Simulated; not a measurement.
# Co2Cl: one candidate structure, part 2 of 3

Aim: relax Co2Cl from this start, anti-beta-cristobalite type (Fd-3m, No. 227), and see where it ends.

DFT r2SCAN, scalar-relativistic, plane waves, PAW. Earlier steps stand in the parts before.

## (3) Coarse relaxation

input.yaml

```yaml
crystal:
  lattice:
    - [0.0, 3.9561643279, 3.9561643279]
    - [3.9561643279, 0.0, 3.9561643279]
    - [3.9561643279, 3.9561643279, 0.0]
  atoms:
    - { symbol: Co, position: [0.625, 0.625, 0.625], spin: 0.76 }
    - { symbol: Co, position: [0.125, 0.625, 0.625], spin: 0.76 }
    - { symbol: Co, position: [0.625, 0.625, 0.125], spin: 0.76 }
    - { symbol: Co, position: [0.625, 0.125, 0.625], spin: 0.76 }
    - { symbol: Cl, position: [0.5, 0.5, 0.5] }
    - { symbol: Cl, position: [0.75, 0.75, 0.75] }
basis:
  ecutwfc: 500
kpoints:
  mp_grid: { grid: [4, 4, 4] }
hamiltonian:
  xc: r2scan
scf:
  occupations: { method: gaussian, width: 0.1 }
  lower_state_search: "off"
output:
  forces: true
  stress: true
  eigenvalues: true
  populations: true
magnetization:
  spin_polarized: true
relax:
  adjacent_minimum: "off"
  f_tol: 0.04
  max_steps: 70
  cell: { stress_tol: 0.4 }
```

Launch:

```console
$ dft run input.yaml --threads 1 --pin off --max-ram 2560MiB --backend cpu --events-out ev --progress --plain --runs-dir out
```

Log:

```text
Warning: RAYON_NUM_THREADS=1 ignored (pool sized by the plan → 1); use --threads N
Engine: dft, x86_64-unknown-linux-gnu
Pseudopotentials: kind: paw
Pseudopotential: Co, paw, valence charge 17, recommended cutoff 500 eV (meta_gga), Co.paw
Pseudopotential: Cl, paw, valence charge 7, recommended cutoff 500 eV (meta_gga), Cl.paw
Functional definition: r2SCAN
  parameter k0 = 0.174
  parameter k1 = 0.065
  parameter a1 = 4.9479
  exchange = r2scan_x(k0 = k0, k1 = k1, a1 = a1)
  correlation = r2scan_c
Crystal: 6 atoms, lattice volume = 123.838 Å³
Basis set: ecut = 500 eV, 3143 PW (Γ), exchange–correlation on 180×180×180 points (64 copies of the dense FFT grid, shifted against one another)
Bands: 52, of which v1, the nominal top of the filled ones, is band 41 counted from 1 (40 counted from 0)
Symmetry: 48 space group operations
Space group: Fd-3m (ITA 227), of the structure as read, at distance tolerance 5.0e-5 Å
Magnetic group: BNS 227.128 (UNI 1630), of the structure as read, at distance tolerance 5.0e-5 Å
k-points: 8 of 64
Non-local potential: Co, projectors of the file, l = 0: 3, l = 1: 2, l = 2: 3, l = 3: 1
Non-local potential: Cl, projectors of the file, l = 0: 2, l = 1: 2, l = 2: 2
PAW form: soft (Blöchl's): semilocal exchange-correlation on the pseudo side does not see the compensation charge
PAW frozen core: Co, regenerated for the run's functional (the file was generated under x = pbe(κ = 0.804, μ = 0.2195149727645171), c = pbe(β = 0.06672455060314922))
PAW frozen core: Cl, regenerated for the run's functional (the file was generated under x = pbe(κ = 0.804, μ = 0.2195149727645171), c = pbe(β = 0.06672455060314922))
PAW one-centre angular grid: Co, 590 points (default); XC on 160 Gauss nodes
PAW one-centre angular grid: Cl, 302 points (default); XC on 160 Gauss nodes
Initial density: superposition of atomic densities (chi_scale 0.1, normalization cell, long waves kept (reshape's long-wave potential 0.01 eV rms))
Starting moments: Σ|m| = 3.04 μB on 4 of 6 sites
Initial wavefunctions: pseudopotential atomic-orbital guess
Functional: x = r2scan, c = r2scan; τ floored in thin density (d = 2e-4 eV/Å³)
SCF iter   1: F=-22635.673750 eV  HF=-22681.138401 eV  |F-HF|=4.55e1  |Δ(HF+E_count)|=         —  Δρ=1.69e-1 (↑8.49e-2 ↓1.69e-1)  dr2=5.43e1  dr2_τ=2.47e-1  dr2_m=2.37e0  M=0.460 μB ∫|m|=0.747 μB  β_m=0.30  ethr=3.10e-3  ⟨swp⟩=5.8  Hψ=3358  notcnv=0  defer=17
preconditioner: auto → Resta (q_TF=auto, 2.547 Å⁻¹)  ε∞=5.8  [insulator: Δε(μ)=0.102 eV  Ē_g=10.796 eV  σ=0.100 eV  W_gap=0.53  n_scr=26 (ndim 8)  ℏωp=23.6 eV  f_vac=0.275  D(μ)=3.37/eV (n_scr^D=14)  ε∞_Penn≈5.8]
spin=Collinear: Resta preconditioning applied to the charge; magnetization (m = ρ↑ − ρ↓) channel mixes plain (no charge-response kernel on spin).
SCF iter   2: F=-22671.695836 eV  HF=-22672.600511 eV  |F-HF|=9.05e-1  |Δ(HF+E_count)|=    8.54e0  Δρ=3.37e-2 (↑3.37e-2 ↓3.06e-2)  dr2=1.67e0  dr2_τ=1.89e-1  dr2_m=2.52e-1  M=1.343 μB ∫|m|=1.506 μB  β_m=0.30  ethr=3.10e-3  ⟨swp⟩=3.3  Hψ=2195  notcnv=0  defer=58  κ⁻¹=1.0e0(r=1)
preconditioner: auto → none  [metal: Δε(μ)=0.040 eV  Ē_g=9.951 eV  σ=0.100 eV  W_gap=0.22  n_scr=26 (ndim 8)  ℏωp=23.6 eV  f_vac=0.282  D(μ)=6.15/eV (n_scr^D=58)]
SCF iter   3: F=-22672.016348 eV  HF=-22672.315569 eV  |F-HF|=2.99e-1  |Δ(HF+E_count)|=   2.85e-1  Δρ=1.91e-2 (↑1.82e-2 ↓1.91e-2)  dr2=7.39e-1  dr2_τ=1.86e-2  dr2_m=7.31e-2  M=1.523 μB ∫|m|=1.668 μB  β_m=1.00  ethr=2.04e-3  ⟨swp⟩=3.7  Hψ=1772  notcnv=0  defer=54  κ⁻¹=4.8e-3(r=2)
SCF iter   4: F=-22672.315200 eV  HF=-22672.220837 eV  |F-HF|=9.44e-2  |Δ(HF+E_count)|=   9.47e-2  Δρ=1.99e-2 (↑7.14e-3 ↓1.99e-2)  dr2=1.14e-1  dr2_τ=2.72e-3  dr2_m=1.79e-1  M=2.058 μB ∫|m|=2.244 μB  β_m=1.00  ethr=9.01e-4  ⟨swp⟩=3.7  Hψ=1751  notcnv=0  defer=54  κ⁻¹=1.6e-4(r=3)
SCF iter   5: F=-22672.398213 eV  HF=-22672.262773 eV  |F-HF|=1.35e-1  |Δ(HF+E_count)|=   4.19e-2  Δρ=9.02e-3 (↑3.64e-3 ↓9.02e-3)  dr2=3.14e-2  dr2_τ=1.89e-3  dr2_m=2.51e-2  M=2.233 μB ∫|m|=2.468 μB  β_m=1.00  ethr=1.39e-4  ⟨swp⟩=2.0  Hψ=1261  notcnv=0  defer=54  κ⁻¹=5.2e-5(r=4)
SCF iter   6: F=-22672.424273 eV  HF=-22672.341252 eV  |F-HF|=8.30e-2  |Δ(HF+E_count)|=   7.85e-2  Δρ=3.32e-3 (↑3.32e-3 ↓3.14e-3)  dr2=1.04e-2  dr2_τ=3.37e-4  dr2_m=3.35e-3  M=2.251 μB ∫|m|=2.544 μB  β_m=1.20  ethr=3.83e-5  ⟨swp⟩=2.0  Hψ=1628  notcnv=0  defer=54
Mixer restart at iter 6: flushing history
spin-set hold released at iteration 6 (site moments contracting): the magnetisation degrees of freedom join the quasi-Newton model from the next iteration; the mixer history was flushed
SCF iter   7: F=-22672.445297 eV  HF=-22672.382268 eV  |F-HF|=6.30e-2  |Δ(HF+E_count)|=   4.10e-2  Δρ=2.80e-3 (↑1.74e-3 ↓2.80e-3)  dr2=5.51e-3  dr2_τ=1.49e-4  dr2_m=2.70e-3  M=2.284 μB ∫|m|=2.634 μB  β_m=1.20  ethr=1.27e-5  ⟨swp⟩=2.1  Hψ=1345  notcnv=0  defer=54  κ⁻¹=1.0e0(r=1)
SCF iter   8: F=-22672.456466 eV  HF=-22672.401363 eV  |F-HF|=5.51e-2  |Δ(HF+E_count)|=   1.91e-2  Δρ=1.74e-3 (↑1.69e-3 ↓1.74e-3)  dr2=7.54e-4  dr2_τ=6.37e-5  dr2_m=2.42e-3  M=2.314 μB ∫|m|=2.685 μB  β_m=1.20  ethr=6.72e-6  ⟨swp⟩=2.0  Hψ=1183  notcnv=0  defer=54  κ⁻¹=3.9e-2(r=2)
SCF iter   9: F=-22672.476298 eV  HF=-22672.441488 eV  |F-HF|=3.48e-2  |Δ(HF+E_count)|=   4.01e-2  Δρ=2.53e-3 (↑1.95e-3 ↓2.53e-3)  dr2=7.88e-4  dr2_τ=4.59e-5  dr2_m=5.27e-3  M=2.444 μB ∫|m|=2.851 μB  β_m=1.20  ethr=9.20e-7  ⟨swp⟩=3.0  Hψ=1672  notcnv=0  defer=54  κ⁻¹=1.6e-2(r=3)
SCF iter  10: F=-22672.470018 eV  HF=-22672.433173 eV  |F-HF|=3.68e-2  |Δ(HF+E_count)|=   8.32e-3  Δρ=3.38e-3 (↑2.68e-3 ↓3.38e-3)  dr2=1.16e-3  dr2_τ=9.17e-5  dr2_m=9.88e-3  M=2.391 μB ∫|m|=2.792 μB  β_m=1.20  ethr=9.20e-7  ⟨swp⟩=2.0  Hψ=1233  notcnv=0  defer=54  κ⁻¹=3.9e-3(r=4)
SCF iter  11: F=-22672.495476 eV  HF=-22672.472939 eV  |F-HF|=2.25e-2  |Δ(HF+E_count)|=   3.98e-2  Δρ=1.88e-3 (↑1.53e-3 ↓1.88e-3)  dr2=3.28e-4  dr2_τ=2.29e-5  dr2_m=3.07e-3  M=2.631 μB ∫|m|=3.062 μB  β_m=1.20  ethr=9.20e-7  ⟨swp⟩=3.0  Hψ=1870  notcnv=0  defer=54  κ⁻¹=4.2e-4(r=5)
SCF iter  12: F=-22672.509306 eV  HF=-22672.500035 eV  |F-HF|=9.27e-3  |Δ(HF+E_count)|=   2.71e-2  Δρ=5.90e-4 (↑4.26e-4 ↓5.90e-4)  dr2=9.85e-5  dr2_τ=2.07e-6  dr2_m=2.31e-4  M=2.794 μB ∫|m|=3.269 μB  β_m=1.20  ethr=4.01e-7  ⟨swp⟩=3.0  Hψ=1918  notcnv=0  defer=54  κ⁻¹=4.0e-4(r=6)
SCF iter  13: F=-22672.512769 eV  HF=-22672.510249 eV  |F-HF|=2.52e-3  |Δ(HF+E_count)|=   1.02e-2  Δρ=6.72e-4 (↑5.46e-4 ↓6.72e-4)  dr2=4.83e-5  dr2_τ=2.51e-6  dr2_m=3.93e-4  M=2.846 μB ∫|m|=3.354 μB  β_m=1.20  ethr=1.20e-7  ⟨swp⟩=3.0  Hψ=1740  notcnv=0  defer=54  κ⁻¹=3.4e-4(r=7)
SCF iter  14: F=-22672.513855 eV  HF=-22672.513463 eV  |F-HF|=3.92e-4  |Δ(HF+E_count)|=   3.21e-3  Δρ=9.78e-4 (↑8.72e-4 ↓9.78e-4)  dr2=6.50e-5  dr2_τ=1.34e-5  dr2_m=9.24e-4  M=2.908 μB ∫|m|=3.474 μB  β_m=1.20  ethr=5.89e-8  ⟨swp⟩=3.4  Hψ=1959  notcnv=0  defer=54  κ⁻¹=7.1e-5(r=8)
SCF iter  15: F=-22672.514049 eV  HF=-22672.513998 eV  |F-HF|=5.04e-5  |Δ(HF+E_count)|=   5.36e-4  Δρ=5.19e-4 (↑4.83e-4 ↓5.19e-4)  dr2=1.48e-5  dr2_τ=3.75e-6  dr2_m=2.75e-4  M=2.890 μB ∫|m|=3.439 μB  β_m=1.20  ethr=5.89e-8  ⟨swp⟩=3.1  Hψ=1781  notcnv=0  defer=54  κ⁻¹=7.3e-5(r=8)
SCF iter  16: F=-22672.514062 eV  HF=-22672.514041 eV  |F-HF|=2.09e-5  |Δ(HF+E_count)|=   4.26e-5  Δρ=2.32e-4 (↑2.08e-4 ↓2.32e-4)  dr2=2.98e-6  dr2_τ=7.76e-7  dr2_m=5.30e-5  M=2.893 μB ∫|m|=3.444 μB  β_m=1.20  ethr=1.80e-8  ⟨swp⟩=2.1  Hψ=1416  notcnv=0  defer=54  κ⁻¹=2.1e-5(r=8)
SCF iter  17: F=-22672.514066 eV  HF=-22672.514060 eV  |F-HF|=5.63e-6  |Δ(HF+E_count)|=   1.94e-5  Δρ=4.17e-5 (↑3.35e-5 ↓4.17e-5)  dr2=1.05e-7  dr2_τ=2.59e-8  dr2_m=1.55e-6  M=2.895 μB ∫|m|=3.447 μB  β_m=1.20  ethr=3.63e-9  ⟨swp⟩=2.0  Hψ=1426  notcnv=0  defer=54  κ⁻¹=2.6e-6(r=8)
SCF iter  18: F=-22672.514067 eV  HF=-22672.514066 eV  |F-HF|=1.20e-6  |Δ(HF+E_count)|=   5.44e-6  Δρ=2.12e-5 (↑2.12e-5 ↓1.90e-5)  dr2=4.98e-8  dr2_τ=8.15e-9  dr2_m=4.21e-7  M=2.895 μB ∫|m|=3.447 μB  β_m=1.20  ethr=1.22e-10  ⟨swp⟩=12.6  Hψ=4320  notcnv=0  κ⁻¹=4.2e-7(r=8)
SCF iter  19: F=-22672.514067 eV  HF=-22672.514067 eV  |F-HF|=1.87e-7  |Δ(HF+E_count)|=   1.24e-6  Δρ=1.96e-6 (↑1.78e-6 ↓1.96e-6)  dr2=1.84e-9  dr2_τ=2.87e-10  dr2_m=2.46e-9  M=2.895 μB ∫|m|=3.446 μB  β_m=1.20  ethr=6.08e-11  ⟨swp⟩=5.1  Hψ=3229  notcnv=0  κ⁻¹=2.5e-7(r=8)
iter 20 did not close the SCF: its close was put off for a magnetic moment that had not settled (scf_convergence_deferred on its scf_iter line)
SCF iter  20: F=-22672.514067 eV  HF=-22672.514067 eV  |F-HF|=1.55e-8  |Δ(HF+E_count)|=   2.01e-7  Δρ=5.92e-6 (↑4.69e-6 ↓5.92e-6)  dr2=3.28e-9  dr2_τ=4.97e-10  dr2_m=2.99e-8  M=2.895 μB ∫|m|=3.447 μB  β_m=1.20  ethr=2.25e-12  ⟨swp⟩=4.4  Hψ=2703  notcnv=0  κ⁻¹=4.2e-8(r=8)
SCF iter  21: F=-22672.514067 eV  HF=-22672.514067 eV  |F-HF|=8.96e-9  |Δ(HF+E_count)|=   9.18e-9  Δρ=6.23e-7 (↑6.23e-7 ↓3.73e-7)  dr2=8.71e-11  dr2_τ=3.87e-12  dr2_m=2.26e-10  M=2.895 μB ∫|m|=3.447 μB  ethr=2.25e-12  ⟨swp⟩=1.0  Hψ=2471  notcnv=0
SCF 1 converged in 21 iterations: F = -22672.514067 eV  dr2 = 8.71e-11
relax step   1: F+E_penalty+E_count = -22672.51406728 eV  Δ(F+E_penalty+E_count) = +0.000e0 eV  max|allowed force component| = 6.746e-18 eV/Å  Δτ_max = 0.0000 Å  P = +66.346 GPa  Ω = 123.838 Å³  (21 SCF iters, dr2 threshold 1.00e-7 eV, accepted)
[... from here on, the SCF cycles and remarks between the steps are left out ...]
relax step   2: F+E_penalty+E_count = -22678.59933440 eV  Δ(F+E_penalty+E_count) = -6.085e0 eV  max|allowed force component| = 4.009e-17 eV/Å  Δτ_max = 0.0000 Å  P = +38.734 GPa  Ω = 142.846 Å³  energy of the carried Pulay correction = -1.234e-2 eV  (15 SCF iters, dr2 threshold 6.00e-7 eV, accepted)
relax step   3: F+E_penalty+E_count = -22682.43581179 eV  Δ(F+E_penalty+E_count) = -3.836e0 eV  max|allowed force component| = 4.163e-17 eV/Å  Δτ_max = 0.0000 Å  P = +21.117 GPa  Ω = 163.707 Å³  energy of the carried Pulay correction = -2.403e-2 eV  (13 SCF iters, dr2 threshold 6.00e-7 eV, accepted)
relax step   4: F+E_penalty+E_count = -22684.49056956 eV  Δ(F+E_penalty+E_count) = -2.055e0 eV  max|allowed force component| = 2.506e-17 eV/Å  Δτ_max = 0.0000 Å  P = +9.008 GPa  Ω = 186.505 Å³  energy of the carried Pulay correction = -3.504e-2 eV  (11 SCF iters, dr2 threshold 6.00e-7 eV, accepted)
relax step   5: F+E_penalty+E_count = -22685.17632857 eV  Δ(F+E_penalty+E_count) = -6.858e-1 eV  max|allowed force component| = 1.581e-17 eV/Å  Δτ_max = 0.0000 Å  P = +1.770 GPa  Ω = 207.988 Å³  energy of the carried Pulay correction = -4.408e-2 eV  (10 SCF iters, dr2 threshold 6.00e-7 eV, accepted)
relax step   6: F+E_penalty+E_count = -22685.20787191 eV  Δ(F+E_penalty+E_count) = -3.154e-2 eV  max|allowed force component| = 3.200e-17 eV/Å  Δτ_max = 0.0000 Å  P = -0.188 GPa  Ω = 215.016 Å³  energy of the carried Pulay correction = -4.680e-2 eV  (10 SCF iters, dr2 threshold 6.00e-7 eV, accepted)
relax step   7: F+E_penalty+E_count = -22685.40130343 eV  Δ(F+E_penalty+E_count) = -1.934e-1 eV  max|allowed force component| = 2.660e-17 eV/Å  Δτ_max = 0.0000 Å  P = +1.501 GPa  Ω = 215.016 Å³  stress off target by 1.50e0 GPa  SCF on the basis re-selected at this cell (its energy is not comparable with the rows above)  (22 SCF iters)
relax step   8: F+E_penalty+E_count = -22685.43465838 eV  Δ(F+E_penalty+E_count) = -3.335e-2 eV  max|allowed force component| = 1.850e-17 eV/Å  Δτ_max = 0.0000 Å  P = +0.548 GPa  Ω = 220.621 Å³  energy of the carried Pulay correction = -2.074e-3 eV  (10 SCF iters, dr2 threshold 6.00e-7 eV, accepted)
relax step   9: F+E_penalty+E_count = -22685.43953036 eV  Δ(F+E_penalty+E_count) = -4.872e-3 eV  max|allowed force component| = 2.737e-17 eV/Å  Δτ_max = 0.0000 Å  P = +0.041 GPa  Ω = 223.980 Å³  energy of the carried Pulay correction = -3.305e-3 eV  (10 SCF iters, dr2 threshold 6.00e-7 eV, accepted)
relax step  10: F+E_penalty+E_count = -22685.44334542 eV  Δ(F+E_penalty+E_count) = -3.815e-3 eV  max|allowed force component| = 1.773e-17 eV/Å  Δτ_max = 0.0000 Å  P = +0.053 GPa  Ω = 223.980 Å³  stress off target by 5.31e-2 GPa  SCF on the basis re-selected at this cell (its energy is not comparable with the rows above)  (11 SCF iters)
basis re-selected at this cell: Δ(F+E_penalty+E_count) = -3.815e-3 eV, ΔP = +0.012 GPa vs the last step (what re-selecting the basis moved, of the pressure what is left beyond the Pulay correction that the steps carried, after the strain that the cell walked since its last selection, with what the two solves' SCF thresholds leave and, on support functions, any second-order correction that the steps lacked; it is no measure of the basis error at this ecutwfc). This SCF's stress stands 5.31e-2 GPa from its target on what of the cell is left free (relax.cell.stress_tol is 4.00e-1 GPa) and its largest allowed force component is 1.77e-17 eV/Å (relax.f_tol is 4.00e-2 eV/Å): within both
SCF converged after 11 iterations
Stability not checked: this state was not tested for a lower state beside it, because the mixer in use, unlike msr1, does not test its closes by its own steps (another_mixer; see scf.mixing.algorithm and scf.lower_state_search)
Magnetization: 6.0000 μB (44.0000 up, 38.0000 down)
Absolute magnetization: 6.8507 μB (∫|ρ↑−ρ↓|, with the PAW one-centre terms)
Spin contamination: 0.1747 ħ² per cell (⟨S²⟩ above its minimum at these occupations)
Per-site moments (μB) at R_I (Å): [(1.4967675157000577, 0.8609625980639565), (1.4967675157000566, 0.8609625980639561), (1.4967675157000575, 0.8609625980639561), (1.496767515700057, 0.8609625980639561), (-0.0001889544424278542, 0.8609625980639565), (-0.00018895444242765784, 0.8609625980639561)]
Free energy (F): -22685.443345 eV
Harris-Foulkes:  -22685.443346 eV  (|F-HF|=1.05e-7)
Internal energy: -22685.418525 eV  (E = F + TS)
E sigma→0 (E₀):  -22685.430935 eV
Entropy (-TS):   -0.024820 eV (-4.137 meV/atom)
Fermi energy:    2.990904 eV
--- Per-component energies (eV) ---
  E_band       = -2236.316964
  E_kinetic    = 2133.213214
  E_local      = -23327.066223  (includes V_loc(G=0)·N_el)
  E_nonlocal   = 1953.702301
  E_hartree    = 10098.484117
  E_xc         = -819.573997
  E_vxc        = -1162.088554  (∫ρ·V_xc dr)
  E_paw        = -7476.910567  (= ΣΔE_a)
  E_vpaw       = -2102.798815  (= ΣTr[D̂ρ^β])
  E_aug_tail   = 0.000206  (compensation charges beyond the density's cutoff)
  E_vtau       = 71.758618  (kinetic-family band-sum trace: ∫τ·v_τ [+ j·A + Jᵃ·Aᵃ] dr)
  E_ewald      = -5245.813938
  E_core_change = -1.453638  (= ΣΔE_core)
  E_smearing   = -0.024820  (= −TS)
  E_closure    = -0.000000  (closes the sum)
  Σ components = -22685.443345   (vs F -22685.443345, Δ=0.00e0)
--- Forces (eV/Å), atoms counted from 1 ---
  atom   1  Co     0.00000000     0.00000000    -0.00000000
  atom   2  Co     0.00000000    -0.00000000    -0.00000000
  atom   3  Co     0.00000000    -0.00000000     0.00000000
  atom   4  Co     0.00000000     0.00000000     0.00000000
  atom   5  Cl     0.00000000     0.00000000    -0.00000000
  atom   6  Cl     0.00000000    -0.00000000     0.00000000
  max |Σ_I F_I| component: 1.39e-17 eV/Å
--- Stress (GPa, compression-positive) ---
        0.053090       0.000000      -0.000000
        0.000000       0.053090       0.000000
        0.000000       0.000000       0.053090
  P = ⅓ Tr σ = 0.0531 GPa (0.531 kbar)
--- Band table (eV; the first three rows and the last of 16) ---
  k-point 0 ↑: bands = ["-96.5048", "-96.5043", "-96.5043", "-96.5043", "-58.5851", "-58.5740", "-58.5740", "-58.5740", "-58.3463", "-58.3463", "-58.3460", "-58.3460", "-58.3460", "-58.3440", "-58.3440", "-58.3440", "-17.7179", "-17.1406", "-6.4841", "-6.4841", "-6.4841", "-4.9034", "-4.9034", "-4.9034", "-0.7022", "-0.7022", "-0.2342", "-0.2342", "-0.2342", "0.1268", "0.2116", "0.2116", "0.2116", "0.5560", "0.5560", "0.5560", "1.0342", "1.0342", "1.0544", "1.0544", "1.0544", "1.7390", "1.7390", "1.7390", "3.5832", "5.0933", "5.0933", "6.0021", "6.0021", "6.0021", "6.9367", "6.9367"]
[... 3 lines left out ...]
--- Relaxed structure (8 steps of the walk, 8 accepted, 2 SCFs on fresh bases) ---
  F+E_penalty+E_count = -22685.44334542 eV   max|allowed force component| = 1.773e-17 eV/Å   (the final SCF, on the basis selected at the relaxed cell)
  cell:  # Å, volume = 223.9799 Å³
    - [-2.722843157957217e-34, 4.820140487315634, 4.820140487315634]
    - [4.820140487315634, 5.439310017903906e-33, 4.820140487315634]
    - [4.820140487315634, 4.820140487315634, -3.966428666857161e-33]
  atoms:
    - { symbol: Co, position: [0.625, 0.625, 0.625] }
    - { symbol: Co, position: [0.125, 0.625, 0.625] }
    - { symbol: Co, position: [0.625, 0.625, 0.125] }
    - { symbol: Co, position: [0.625, 0.125, 0.625] }
    - { symbol: Cl, position: [0.5, 0.5, 0.5] }
    - { symbol: Cl, position: [0.7500000000000001, 0.7500000000000001, 0.7500000000000001] }
--- Löwdin populations: 6 sites ---
  site symbol       q [e]    m [muB]
     0     Co     16.7211     1.5582
     1     Co     16.7211     1.5582
     2     Co     16.7211     1.5582
     3     Co     16.7211     1.5582
     4     Cl      7.0976     0.0389
     5     Cl      7.0976     0.0389
  spilling = 0.011224 (of n_electrons = 82.000000)
```

Run time: 4.9 min. Hardware: 1 thread of Intel Xeon Platinum 8488C (Sapphire Rapids), shared host; peak memory 1.2 GiB.

Step by step:

| step | E - E(step 1) (eV/cell) | largest force component (eV/Å) | pressure (GPa) | volume (Å³) |
| --- | --- | --- | --- | --- |
| 1 | 0.0000 | 0.0000 | 66.35 | 123.84 |
| 2 | -6.0853 | 0.0000 | 38.73 | 142.85 |
| 3 | -9.9217 | 0.0000 | 21.12 | 163.71 |
| 4 | -11.9765 | 0.0000 | 9.01 | 186.51 |
| 5 | -12.6623 | 0.0000 | 1.77 | 207.99 |
| 6 | -12.6938 | 0.0000 | -0.19 | 215.02 |
| 7 | -12.8872 | 0.0000 | 1.50 | 215.02 |
| 8 | -12.9206 | 0.0000 | 0.55 | 220.62 |
| 9 | -12.9255 | 0.0000 | 0.04 | 223.98 |
| 10 | -12.9293 | 0.0000 | 0.05 | 223.98 |

Step 1 is the start. Steps 7, 10 each repeat the geometry before them on a plane-wave basis chosen anew, so the energy can jump there without any move.

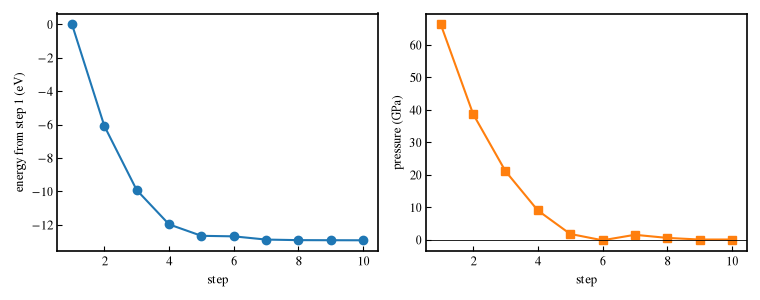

Energy and pressure along the relaxation.

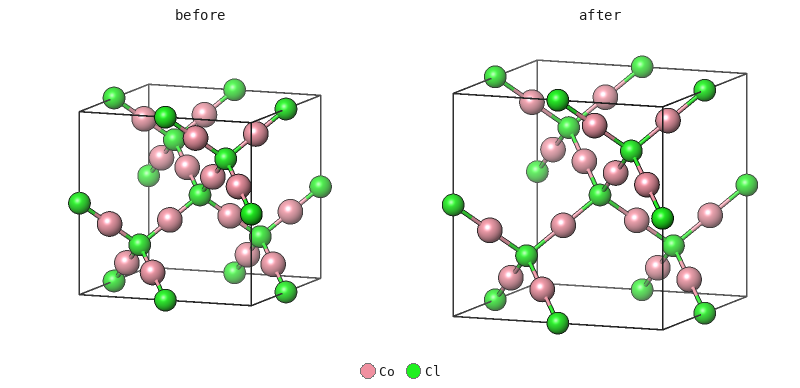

The structure before (left) and after (right) the relaxation, drawn at the same scale.

Lengths and angles in the start's conventional setting:

|  | before | after | change |
| --- | --- | --- | --- |
| a (Å) | 7.912 | 9.640 | +21.8 % |
| b (Å) | 7.912 | 9.640 | +21.8 % |
| c (Å) | 7.912 | 9.640 | +21.8 % |
| volume (Å³/atom) | 20.64 | 37.33 | +80.9 % |
| shortest distance (Å) | 1.713 | 2.087 | +21.8 % |
| space group (0.01 Å) | Fd-3m | Fd-3m | same |

Forces and stress were held to the start's 48 operations: a distortion of lower symmetry was not tested.

By site:

```
atom  moment in the atom's sphere (μB)  Löwdin electrons
 Co1                              1.50             16.72
 Co2                              1.50             16.72
 Co3                              1.50             16.72
 Co4                              1.50             16.72
 Cl5                              0.00              7.10
 Cl6                              0.00              7.10
```

The Löwdin counts miss 0.92 of the 82 electrons, which the atomic orbitals do not span, so they are no charges.

(Part 2 of 3 ends here.)
